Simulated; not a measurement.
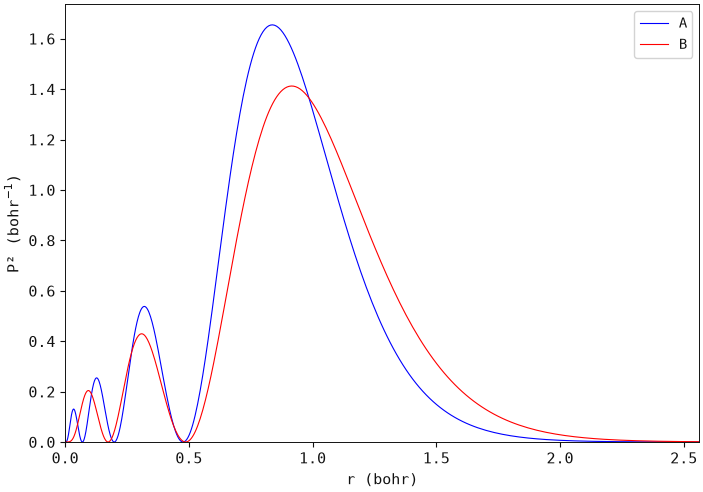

System: Po¹³⁺ (Z = 84, 71 electrons), configuration [Xe] 4f14 5d3 (5d3/2: 3). The calculation used the in-house radial solver at this level: Dirac Kohn-Sham, PBE, spin-unpolarised, spherical densities, finite nucleus.

The plot shows the radial probability densities P² (large components) of 5d3/2 and 5p3/2.

> Which curve belongs to which orbital?

A is 5p3/2; B is 5d3/2. 5p3/2: outer maximum at 0.837 bohr, ⟨r⟩ = 0.887 bohr, 3 nodes, eigenvalue −318.6 eV; 5d3/2: outer maximum at 0.915 bohr, ⟨r⟩ = 0.986 bohr, 2 nodes, eigenvalue −247.0 eV.

Time and hardware: the run behind this took 0.16 s (wall time) on one thread (processor not recorded).
